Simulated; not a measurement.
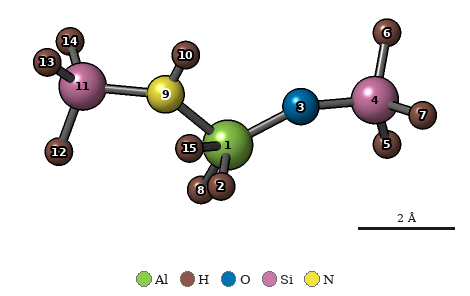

**Figure 1.** The starting structure (ball-and-stick view, seen at a tilt; atoms are numbered from 1 in the order of the input). Sticks mark near contacts. Bond lengths as drawn: Al–H 1.59 to 1.82 Å, Al–N 1.94 Å, Al–O 1.73 Å, H–N 1.03 Å, H–Si 1.50 to 1.51 Å, N–Si 1.77 Å and O–Si 1.65 Å.

**AlSi₂NH₁₀O: molecular dynamics (part 1 of 4)**

System: AlSi₂NH₁₀O.
Method: RKS PBE/6-31G*.

It belongs to a series of runs on one base structure; here: dynamics from the highest image of the converged band. Figures and captions count atoms from 1; the log counts them from 0 in places.

## Input file
```yaml
crystal:
  periodic: [false, false, false]
  atoms:
    - { symbol: Al, position_ang: [0.072527, 0.37912, -0.465362] }
    - { symbol: H, position_ang: [-0.719739, 0.037278, 1.132856] }
    - { symbol: O, position_ang: [1.612589, -0.398893, -0.499571] }
    - { symbol: Si, position_ang: [2.624236, -1.592755, -1.036111] }
    - { symbol: H, position_ang: [2.023447, -2.37421, -2.173504] }
    - { symbol: H, position_ang: [3.917103, -0.995508, -1.515432] }
    - { symbol: H, position_ang: [2.940351, -2.557984, 0.072012] }
    - { symbol: H, position_ang: [-1.008469, 0.248606, -1.6277] }
    - { symbol: "N", position_ang: [0.172758, 2.080674, 0.458108] }
    - { symbol: H, position_ang: [1.082333, 2.227085, 0.915776] }
    - { symbol: Si, position_ang: [-0.696896, 3.571232, 0.052584] }
    - { symbol: H, position_ang: [-2.093409, 3.172902, -0.308656] }
    - { symbol: H, position_ang: [-0.724845, 4.501747, 1.22922] }
    - { symbol: H, position_ang: [-0.081601, 4.296834, -1.109844] }
    - { symbol: H, position_ang: [-0.458687, 1.037269, 1.150725] }
basis:
  gaussian: { orbitals: "6-31G*" }
hamiltonian:
  xc: pbe
md:
  timestep: 0.5
  n_steps: 200
  ensemble: nve
  temperature: 100.0
  initial_velocities: maxwell_boltzmann
  seed: 3848
```

Machine: 2 threads of Arm Neoverse V1, 24 GiB of memory available, shared host.

Launched with:
```bash
dft run input.yaml --threads 2 --pin off --max-ram 3072MiB --backend cpu --events-out ev --progress --plain --runs-dir out
```

## What the program printed
```
Engine: dft, aarch64-unknown-linux-gnu
Functional definition: PBE
  parameter kappa = 0.804
  parameter beta = 0.06672455060314922
  exchange = pbe_x(kappa = kappa, mu = beta*pi^2/3)
  correlation = pbe_c(beta = beta)
1387 factors; their error is unknown
mean field evaluation 1: about -26022.2291 eV, gradient 8.5e1 eV
mean field evaluation 2: about -25942.8753 eV, gradient 2.0e2 eV
mean field evaluation 4: about -26034.7245 eV, gradient 2.5e1 eV
mean field evaluation 8: about -26035.9394 eV, gradient 1.9e-1 eV
mean field evaluation 16: about -26035.8487 eV, gradient 6.1e-5 eV
mean field -26035.84869599 eV, -956.7997918454 hartree, gradient 6.1e-5 eV, S^2 0.000000; 0 other end points of the search recorded, 0 dependent functions left out
the calculation of the forces begins
reference -26035.84875347 eV, -956.7997939580 hartree; 33, 33 occupied and 74, 74 virtual orbitals, 1387 factors
md step     0: t =     0.00 fs  T =   100.0 K  F+E_penalty+E_count = -26035.84869599 eV  E_kin = 0.168038 eV  conserved = -26035.68065799 eV  (26 SCF iters)
these checks for a lower state are left out or cut short: starts, cluster_reference, orbital_swaps, neighbouring_geometries, increment
1387 factors; their error is unknown
mean field -26035.84659808 eV, -956.7997147487 hartree, gradient 1.7e-5 eV, S^2 0.000000; 0 other end points of the search recorded, 0 dependent functions left out
the calculation of the forces begins
reference -26035.84665552 eV, -956.7997168595 hartree; 33, 33 occupied and 74, 74 virtual orbitals, 1387 factors
md step     1: t =     0.50 fs  T =    98.8 K  F+E_penalty+E_count = -26035.84659808 eV  E_kin = 0.165959 eV  conserved = -26035.68063935 eV  (30 SCF iters)
[... from here on the SCF iterations and repeated set-up lines of each step are left out, up to the last step ...]
md step     2: t =     1.00 fs  T =    95.2 K  F+E_penalty+E_count = -26035.84062152 eV  E_kin = 0.160033 eV  conserved = -26035.68058840 eV  (30 SCF iters)
md step     3: t =     1.50 fs  T =    89.9 K  F+E_penalty+E_count = -26035.83157114 eV  E_kin = 0.151053 eV  conserved = -26035.68051801 eV  (30 SCF iters)
md step     4: t =     2.00 fs  T =    83.4 K  F+E_penalty+E_count = -26035.82056174 eV  E_kin = 0.140118 eV  conserved = -26035.68044346 eV  (23 SCF iters)
md step     5: t =     2.50 fs  T =    76.4 K  F+E_penalty+E_count = -26035.80877665 eV  E_kin = 0.128398 eV  conserved = -26035.68037850 eV  (22 SCF iters)
md step     6: t =     3.00 fs  T =    69.6 K  F+E_penalty+E_count = -26035.79724968 eV  E_kin = 0.116917 eV  conserved = -26035.68033240 eV  (22 SCF iters)
md step     7: t =     3.50 fs  T =    63.3 K  F+E_penalty+E_count = -26035.78671754 eV  E_kin = 0.106409 eV  conserved = -26035.68030843 eV  (22 SCF iters)
md step     8: t =     4.00 fs  T =    57.9 K  F+E_penalty+E_count = -26035.77756786 eV  E_kin = 0.097264 eV  conserved = -26035.68030381 eV  (23 SCF iters)
md step     9: t =     4.50 fs  T =    53.3 K  F+E_penalty+E_count = -26035.76988319 eV  E_kin = 0.089572 eV  conserved = -26035.68031125 eV  (22 SCF iters)
md step    10: t =     5.00 fs  T =    49.5 K  F+E_penalty+E_count = -26035.76355627 eV  E_kin = 0.083234 eV  conserved = -26035.68032218 eV  (23 SCF iters)
md step    11: t =     5.50 fs  T =    46.5 K  F+E_penalty+E_count = -26035.75842735 eV  E_kin = 0.078098 eV  conserved = -26035.68032911 eV  (22 SCF iters)
md step    12: t =     6.00 fs  T =    44.1 K  F+E_penalty+E_count = -26035.75439070 eV  E_kin = 0.074060 eV  conserved = -26035.68033072 eV  (23 SCF iters)
md step    13: t =     6.50 fs  T =    42.3 K  F+E_penalty+E_count = -26035.75141797 eV  E_kin = 0.071087 eV  conserved = -26035.68033108 eV  (23 SCF iters)
md step    14: t =     7.00 fs  T =    41.2 K  F+E_penalty+E_count = -26035.74949768 eV  E_kin = 0.069161 eV  conserved = -26035.68033671 eV  (23 SCF iters)
md step    15: t =     7.50 fs  T =    40.6 K  F+E_penalty+E_count = -26035.74853668 eV  E_kin = 0.068185 eV  conserved = -26035.68035155 eV  (23 SCF iters)
md step    16: t =     8.00 fs  T =    40.4 K  F+E_penalty+E_count = -26035.74830295 eV  E_kin = 0.067930 eV  conserved = -26035.68037266 eV  (23 SCF iters)
md step    17: t =     8.50 fs  T =    40.5 K  F+E_penalty+E_count = -26035.74847374 eV  E_kin = 0.068084 eV  conserved = -26035.68038973 eV  (30 SCF iters)
md step    18: t =     9.00 fs  T =    40.7 K  F+E_penalty+E_count = -26035.74879240 eV  E_kin = 0.068402 eV  conserved = -26035.68038990 eV  (30 SCF iters)
md step    19: t =     9.50 fs  T =    41.0 K  F+E_penalty+E_count = -26035.74926588 eV  E_kin = 0.068902 eV  conserved = -26035.68036375 eV  (30 SCF iters)
md step    20: t =    10.00 fs  T =    41.7 K  F+E_penalty+E_count = -26035.75030853 eV  E_kin = 0.069998 eV  conserved = -26035.68031026 eV  (28 SCF iters)
md step    21: t =    10.50 fs  T =    43.2 K  F+E_penalty+E_count = -26035.75275973 eV  E_kin = 0.072523 eV  conserved = -26035.68023710 eV  (30 SCF iters)
md step    22: t =    11.00 fs  T =    46.2 K  F+E_penalty+E_count = -26035.75776524 eV  E_kin = 0.077607 eV  conserved = -26035.68015823 eV  (30 SCF iters)
md step    23: t =    11.50 fs  T =    51.5 K  F+E_penalty+E_count = -26035.76656369 eV  E_kin = 0.086475 eV  conserved = -26035.68008867 eV  (29 SCF iters)
md step    24: t =    12.00 fs  T =    59.6 K  F+E_penalty+E_count = -26035.78025182 eV  E_kin = 0.100211 eV  conserved = -26035.68004078 eV  (29 SCF iters)
md step    25: t =    12.50 fs  T =    71.2 K  F+E_penalty+E_count = -26035.79959382 eV  E_kin = 0.119572 eV  conserved = -26035.68002145 eV  (29 SCF iters)
md step    26: t =    13.00 fs  T =    86.2 K  F+E_penalty+E_count = -26035.82491715 eV  E_kin = 0.144885 eV  conserved = -26035.68003256 eV  (29 SCF iters)
md step    27: t =    13.50 fs  T =   104.8 K  F+E_penalty+E_count = -26035.85609481 eV  E_kin = 0.176022 eV  conserved = -26035.68007243 eV  (29 SCF iters)
md step    28: t =    14.00 fs  T =   126.4 K  F+E_penalty+E_count = -26035.89258163 eV  E_kin = 0.212438 eV  conserved = -26035.68014319 eV  (29 SCF iters)
md step    29: t =    14.50 fs  T =   150.7 K  F+E_penalty+E_count = -26035.93342239 eV  E_kin = 0.253168 eV  conserved = -26035.68025417 eV  (29 SCF iters)
md step    30: t =    15.00 fs  T =   176.6 K  F+E_penalty+E_count = -26035.97715209 eV  E_kin = 0.296725 eV  conserved = -26035.68042723 eV  (29 SCF iters)
md step    31: t =    15.50 fs  T =   202.8 K  F+E_penalty+E_count = -26036.02152751 eV  E_kin = 0.340835 eV  conserved = -26035.68069260 eV  (29 SCF iters)
md step    32: t =    16.00 fs  T =   227.4 K  F+E_penalty+E_count = -26036.06316733 eV  E_kin = 0.382101 eV  conserved = -26035.68106593 eV  (29 SCF iters)
md step    33: t =    16.50 fs  T =   247.5 K  F+E_penalty+E_count = -26036.09745369 eV  E_kin = 0.415955 eV  conserved = -26035.68149822 eV  (28 SCF iters)
md step    34: t =    17.00 fs  T =   260.4 K  F+E_penalty+E_count = -26036.11940238 eV  E_kin = 0.437583 eV  conserved = -26035.68181888 eV  (28 SCF iters)
md step    35: t =    17.50 fs  T =   264.5 K  F+E_penalty+E_count = -26036.12622843 eV  E_kin = 0.444482 eV  conserved = -26035.68174632 eV  (29 SCF iters)
md step    36: t =    18.00 fs  T =   262.0 K  F+E_penalty+E_count = -26036.12125885 eV  E_kin = 0.440187 eV  conserved = -26035.68107184 eV  (29 SCF iters)
md step    37: t =    18.50 fs  T =   259.7 K  F+E_penalty+E_count = -26036.11637200 eV  E_kin = 0.436374 eV  conserved = -26035.67999753 eV  (29 SCF iters)
md step    38: t =    19.00 fs  T =   267.3 K  F+E_penalty+E_count = -26036.12838235 eV  E_kin = 0.449139 eV  conserved = -26035.67924321 eV  (28 SCF iters)
md step    39: t =    19.50 fs  T =   291.0 K  F+E_penalty+E_count = -26036.16849195 eV  E_kin = 0.488991 eV  conserved = -26035.67950127 eV  (28 SCF iters)
md step    40: t =    20.00 fs  T =   328.5 K  F+E_penalty+E_count = -26036.23266953 eV  E_kin = 0.551980 eV  conserved = -26035.68068954 eV  (27 SCF iters)
md step    41: t =    20.50 fs  T =   369.5 K  F+E_penalty+E_count = -26036.30298805 eV  E_kin = 0.620981 eV  conserved = -26035.68200712 eV  (28 SCF iters)
md step    42: t =    21.00 fs  T =   402.5 K  F+E_penalty+E_count = -26036.35910271 eV  E_kin = 0.676379 eV  conserved = -26035.68272332 eV  (29 SCF iters)
md step    43: t =    21.50 fs  T =   420.4 K  F+E_penalty+E_count = -26036.38914156 eV  E_kin = 0.706469 eV  conserved = -26035.68267229 eV  (29 SCF iters)
md step    44: t =    22.00 fs  T =   422.9 K  F+E_penalty+E_count = -26036.39273980 eV  E_kin = 0.710629 eV  conserved = -26035.68211109 eV  (29 SCF iters)
md step    45: t =    22.50 fs  T =   414.4 K  F+E_penalty+E_count = -26036.37768673 eV  E_kin = 0.696311 eV  conserved = -26035.68137609 eV  (29 SCF iters)
md step    46: t =    23.00 fs  T =   401.2 K  F+E_penalty+E_count = -26036.35495190 eV  E_kin = 0.674252 eV  conserved = -26035.68069998 eV  (30 SCF iters)
md step    47: t =    23.50 fs  T =   389.7 K  F+E_penalty+E_count = -26036.33499134 eV  E_kin = 0.654798 eV  conserved = -26035.68019325 eV  (30 SCF iters)
md step    48: t =    24.00 fs  T =   384.4 K  F+E_penalty+E_count = -26036.32582974 eV  E_kin = 0.645939 eV  conserved = -26035.67989111 eV  (30 SCF iters)
md step    49: t =    24.50 fs  T =   388.3 K  F+E_penalty+E_count = -26036.33232649 eV  E_kin = 0.652525 eV  conserved = -26035.67980154 eV  (30 SCF iters)
md step    50: t =    25.00 fs  T =   402.3 K  F+E_penalty+E_count = -26036.35593937 eV  E_kin = 0.676006 eV  conserved = -26035.67993380 eV  (30 SCF iters)
md step    51: t =    25.50 fs  T =   425.1 K  F+E_penalty+E_count = -26036.39456562 eV  E_kin = 0.714263 eV  conserved = -26035.68030252 eV  (30 SCF iters)
md step    52: t =    26.00 fs  T =   453.2 K  F+E_penalty+E_count = -26036.44238426 eV  E_kin = 0.761474 eV  conserved = -26035.68091069 eV  (30 SCF iters)
md step    53: t =    26.50 fs  T =   481.0 K  F+E_penalty+E_count = -26036.48999296 eV  E_kin = 0.808291 eV  conserved = -26035.68170194 eV  (29 SCF iters)
md step    54: t =    27.00 fs  T =   501.7 K  F+E_penalty+E_count = -26036.52557328 eV  E_kin = 0.843089 eV  conserved = -26035.68248462 eV  (29 SCF iters)
md step    55: t =    27.50 fs  T =   509.0 K  F+E_penalty+E_count = -26036.53812579 eV  E_kin = 0.855241 eV  conserved = -26035.68288526 eV  (29 SCF iters)
md step    56: t =    28.00 fs  T =   500.4 K  F+E_penalty+E_count = -26036.52324288 eV  E_kin = 0.840785 eV  conserved = -26035.68245755 eV  (28 SCF iters)
md step    57: t =    28.50 fs  T =   481.0 K  F+E_penalty+E_count = -26036.48939126 eV  E_kin = 0.808306 eV  conserved = -26035.68108551 eV  (28 SCF iters)
md step    58: t =    29.00 fs  T =   463.7 K  F+E_penalty+E_count = -26036.45867544 eV  E_kin = 0.779225 eV  conserved = -26035.67945071 eV  (28 SCF iters)
md step    59: t =    29.50 fs  T =   462.6 K  F+E_penalty+E_count = -26036.45605717 eV  E_kin = 0.777274 eV  conserved = -26035.67878300 eV  (28 SCF iters)
md step    60: t =    30.00 fs  T =   483.1 K  F+E_penalty+E_count = -26036.49152562 eV  E_kin = 0.811851 eV  conserved = -26035.67967473 eV  (28 SCF iters)
md step    61: t =    30.50 fs  T =   517.9 K  F+E_penalty+E_count = -26036.55174133 eV  E_kin = 0.870350 eV  conserved = -26035.68139170 eV  (28 SCF iters)
md step    62: t =    31.00 fs  T =   552.1 K  F+E_penalty+E_count = -26036.61039550 eV  E_kin = 0.927684 eV  conserved = -26035.68271190 eV  (29 SCF iters)
md step    63: t =    31.50 fs  T =   573.1 K  F+E_penalty+E_count = -26036.64604512 eV  E_kin = 0.962997 eV  conserved = -26035.68304818 eV  (29 SCF iters)
md step    64: t =    32.00 fs  T =   576.7 K  F+E_penalty+E_count = -26036.65162077 eV  E_kin = 0.969044 eV  conserved = -26035.68257650 eV  (28 SCF iters)
md step    65: t =    32.50 fs  T =   565.9 K  F+E_penalty+E_count = -26036.63274541 eV  E_kin = 0.950997 eV  conserved = -26035.68174811 eV  (30 SCF iters)
md step    66: t =    33.00 fs  T =   547.7 K  F+E_penalty+E_count = -26036.60129317 eV  E_kin = 0.920371 eV  conserved = -26035.68092233 eV  (29 SCF iters)
md step    67: t =    33.50 fs  T =   529.3 K  F+E_penalty+E_count = -26036.56977261 eV  E_kin = 0.889490 eV  conserved = -26035.68028240 eV  (29 SCF iters)
md step    68: t =    34.00 fs  T =   516.7 K  F+E_penalty+E_count = -26036.54818560 eV  E_kin = 0.868296 eV  conserved = -26035.67988933 eV  (29 SCF iters)
md step    69: t =    34.50 fs  T =   513.6 K  F+E_penalty+E_count = -26036.54278409 eV  E_kin = 0.863031 eV  conserved = -26035.67975277 eV  (30 SCF iters)
md step    70: t =    35.00 fs  T =   521.2 K  F+E_penalty+E_count = -26036.55573435 eV  E_kin = 0.875860 eV  conserved = -26035.67987426 eV  (30 SCF iters)
md step    71: t =    35.50 fs  T =   538.4 K  F+E_penalty+E_count = -26036.58502866 eV  E_kin = 0.904768 eV  conserved = -26035.68026107 eV  (30 SCF iters)
md step    72: t =    36.00 fs  T =   561.5 K  F+E_penalty+E_count = -26036.62443051 eV  E_kin = 0.943519 eV  conserved = -26035.68091176 eV  (30 SCF iters)
md step    73: t =    36.50 fs  T =   584.3 K  F+E_penalty+E_count = -26036.66368747 eV  E_kin = 0.981920 eV  conserved = -26035.68176743 eV  (29 SCF iters)
md step    74: t =    37.00 fs  T =   599.3 K  F+E_penalty+E_count = -26036.68973410 eV  E_kin = 1.007099 eV  conserved = -26035.68263497 eV  (29 SCF iters)
md step    75: t =    37.50 fs  T =   599.2 K  F+E_penalty+E_count = -26036.68996322 eV  E_kin = 1.006833 eV  conserved = -26035.68313015 eV  (29 SCF iters)
md step    76: t =    38.00 fs  T =   580.5 K  F+E_penalty+E_count = -26036.65817273 eV  E_kin = 0.975395 eV  conserved = -26035.68277741 eV  (28 SCF iters)
md step    77: t =    38.50 fs  T =   547.4 K  F+E_penalty+E_count = -26036.60129500 eV  E_kin = 0.919876 eV  conserved = -26035.68141933 eV  (27 SCF iters)
md step    78: t =    39.00 fs  T =   512.4 K  F+E_penalty+E_count = -26036.54078491 eV  E_kin = 0.861063 eV  conserved = -26035.67972188 eV  (28 SCF iters)
md step    79: t =    39.50 fs  T =   489.9 K  F+E_penalty+E_count = -26036.50214218 eV  E_kin = 0.823188 eV  conserved = -26035.67895402 eV  (27 SCF iters)
md step    80: t =    40.00 fs  T =   486.1 K  F+E_penalty+E_count = -26036.49667247 eV  E_kin = 0.816913 eV  conserved = -26035.67975975 eV  (29 SCF iters)
md step    81: t =    40.50 fs  T =   494.6 K  F+E_penalty+E_count = -26036.51249970 eV  E_kin = 0.831095 eV  conserved = -26035.68140504 eV  (29 SCF iters)
md step    82: t =    41.00 fs  T =   501.2 K  F+E_penalty+E_count = -26036.52482670 eV  E_kin = 0.842188 eV  conserved = -26035.68263917 eV  (29 SCF iters)
md step    83: t =    41.50 fs  T =   494.6 K  F+E_penalty+E_count = -26036.51399698 eV  E_kin = 0.831125 eV  conserved = -26035.68287227 eV  (29 SCF iters)
md step    84: t =    42.00 fs  T =   471.7 K  F+E_penalty+E_count = -26036.47492040 eV  E_kin = 0.792614 eV  conserved = -26035.68230668 eV  (30 SCF iters)
md step    85: t =    42.50 fs  T =   436.5 K  F+E_penalty+E_count = -26036.41496929 eV  E_kin = 0.733550 eV  conserved = -26035.68141912 eV  (30 SCF iters)
md step    86: t =    43.00 fs  T =   396.7 K  F+E_penalty+E_count = -26036.34716281 eV  E_kin = 0.666586 eV  conserved = -26035.68057649 eV  (30 SCF iters)
md step    87: t =    43.50 fs  T =   359.7 K  F+E_penalty+E_count = -26036.28444060 eV  E_kin = 0.604485 eV  conserved = -26035.67995578 eV  (30 SCF iters)
md step    88: t =    44.00 fs  T =   331.5 K  F+E_penalty+E_count = -26036.23662605 eV  E_kin = 0.557020 eV  conserved = -26035.67960598 eV  (30 SCF iters)
md step    89: t =    44.50 fs  T =   315.3 K  F+E_penalty+E_count = -26036.20937994 eV  E_kin = 0.529855 eV  conserved = -26035.67952475 eV  (30 SCF iters)
md step    90: t =    45.00 fs  T =   312.0 K  F+E_penalty+E_count = -26036.20406090 eV  E_kin = 0.524356 eV  conserved = -26035.67970511 eV  (29 SCF iters)
md step    91: t =    45.50 fs  T =   320.0 K  F+E_penalty+E_count = -26036.21778760 eV  E_kin = 0.537639 eV  conserved = -26035.68014828 eV  (29 SCF iters)
md step    92: t =    46.00 fs  T =   334.8 K  F+E_penalty+E_count = -26036.24349914 eV  E_kin = 0.562654 eV  conserved = -26035.68084508 eV  (29 SCF iters)
md step    93: t =    46.50 fs  T =   350.3 K  F+E_penalty+E_count = -26036.27030986 eV  E_kin = 0.588589 eV  conserved = -26035.68172041 eV  (30 SCF iters)
md step    94: t =    47.00 fs  T =   358.5 K  F+E_penalty+E_count = -26036.28498536 eV  E_kin = 0.602434 eV  conserved = -26035.68255102 eV  (30 SCF iters)
md step    95: t =    47.50 fs  T =   352.8 K  F+E_penalty+E_count = -26036.27568430 eV  E_kin = 0.592767 eV  conserved = -26035.68291699 eV  (29 SCF iters)
md step    96: t =    48.00 fs  T =   330.9 K  F+E_penalty+E_count = -26036.23838366 eV  E_kin = 0.556035 eV  conserved = -26035.68234857 eV  (29 SCF iters)
md step    97: t =    48.50 fs  T =   299.1 K  F+E_penalty+E_count = -26036.18338453 eV  E_kin = 0.502582 eV  conserved = -26035.68080220 eV  (29 SCF iters)
md step    98: t =    49.00 fs  T =   271.2 K  F+E_penalty+E_count = -26036.13492826 eV  E_kin = 0.455798 eV  conserved = -26035.67913014 eV  (27 SCF iters)
md step    99: t =    49.50 fs  T =   261.5 K  F+E_penalty+E_count = -26036.11807102 eV  E_kin = 0.439420 eV  conserved = -26035.67865091 eV  (29 SCF iters)
md step   100: t =    50.00 fs  T =   273.8 K  F+E_penalty+E_count = -26036.13983428 eV  E_kin = 0.460036 eV  conserved = -26035.67979840 eV  (29 SCF iters)
md step   101: t =    50.50 fs  T =   298.5 K  F+E_penalty+E_count = -26036.18316515 eV  E_kin = 0.501562 eV  conserved = -26035.68160295 eV  (30 SCF iters)
md step   102: t =    51.00 fs  T =   320.0 K  F+E_penalty+E_count = -26036.22056955 eV  E_kin = 0.537765 eV  conserved = -26035.68280502 eV  (29 SCF iters)
md step   103: t =    51.50 fs  T =   327.1 K  F+E_penalty+E_count = -26036.23252937 eV  E_kin = 0.549578 eV  conserved = -26035.68295114 eV  (29 SCF iters)
md step   104: t =    52.00 fs  T =   317.0 K  F+E_penalty+E_count = -26036.21510494 eV  E_kin = 0.532762 eV  conserved = -26035.68234246 eV  (29 SCF iters)
md step   105: t =    52.50 fs  T =   294.5 K  F+E_penalty+E_count = -26036.17632914 eV  E_kin = 0.494859 eV  conserved = -26035.68147010 eV  (29 SCF iters)
```

The PBE/6-31G* dynamics run behind this (15 atoms in its input) took 10 min on 2 threads of Arm Neoverse V1. The machine was shared, so the time is rough. The program was a development build.
